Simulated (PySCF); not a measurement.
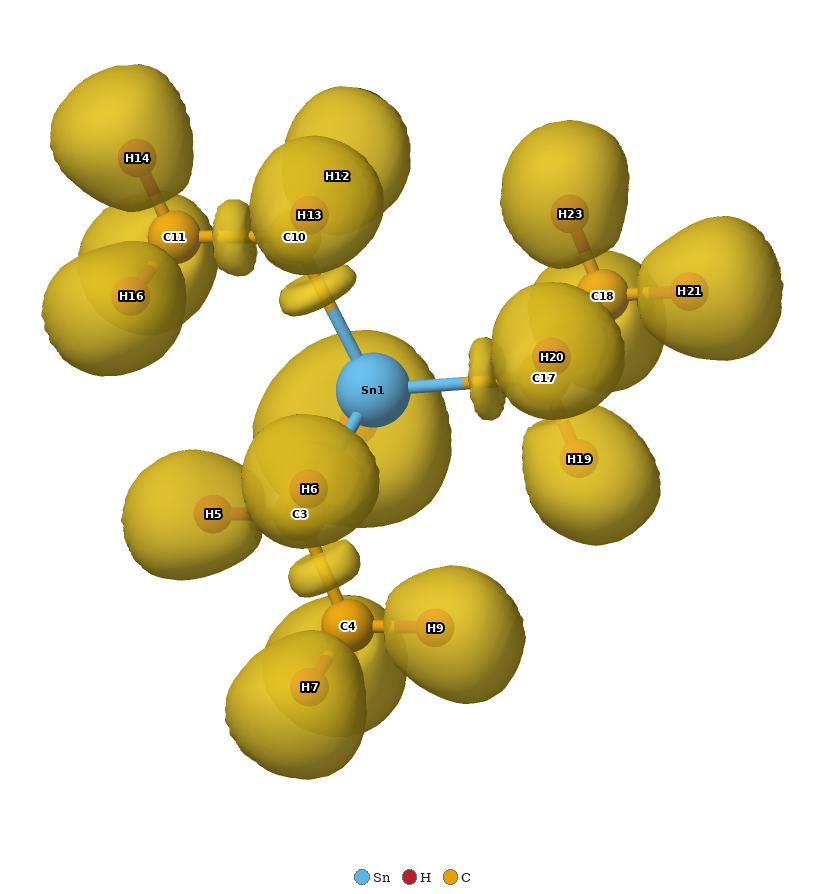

*C6H16Sn. Isosurface of the electron localisation function at 0.8 (yellow), seen at a tilt. Only the valence region is drawn (cores and ρ < 0.01 e/Å³ removed).*

Geometry: PBE0-D3(BJ)/def2-SVP; core potentials replace the inner electrons of Sn.

The calculation used wB97X-D/def2-SVPD, SCF density, gas phase, scalar-relativistic core potentials on the heavy atoms (PySCF).

Input file:

```
{"job": {"kind": "uv", "xc": "wB97X-D", "basis": "def2-SVPD", "ip": false, "nstates": 10}, "charge": 0, "multiplicity": 1}
Sn    -0.005737    -0.005546     0.354562
H      0.006024    -0.038416     2.085183
C      2.031127     0.234608    -0.349224
C      2.971718    -0.871395     0.110957
H      2.382427     1.220624    -0.003957
H      1.988740     0.286403    -1.449497
H      3.997407    -0.722112    -0.265301
H      3.034754    -0.922234     1.209765
H      2.641800    -1.862688    -0.239837
C     -1.227148     1.658249    -0.308394
C     -0.735417     3.014183     0.180512
H     -2.257107     1.466355     0.032878
H     -1.253319     1.620472    -1.410012
H     -1.378755     3.837248    -0.174242
H     -0.717133     3.069884     1.280653
H      0.286473     3.232107    -0.169859
C     -0.836508    -1.874494    -0.365201
C     -2.243890    -2.154051     0.146152
H     -0.142226    -2.678658    -0.071583
H     -0.817278    -1.834178    -1.466753
H     -2.637350    -3.112339    -0.233153
H     -2.276682    -2.204388     1.246219
H     -2.954691    -1.369995    -0.161596
```

Command:

```sh
OMP_NUM_THREADS=1 python probes_run.py task.json out
```

> Where are the electrons localised?

The ELF exceeds this value in three regions between bonded C–C atoms (shared pairs), 16 regions around hydrogen nuclei and three lobes of the valence shell of C pointing towards Sn (polar bonds).

Values along some short contacts:
C–C (1.52 Å): the ELF peaks at about 0.95 between the atoms, as expected for a covalent bond. C–Sn (2.17 Å): the ELF peaks at about 0.90 in the valence shell of C, 0.7 Å from its nucleus, and drops to about 0.15 between the two atoms.

Time and hardware: the TDDFT wB97X-D/def2-SVPD run behind this (23 atoms in its input) took 2.2 min on one thread of Arm Neoverse V1, with a peak memory of 1.6 GiB. The host was shared, so the time is rough.
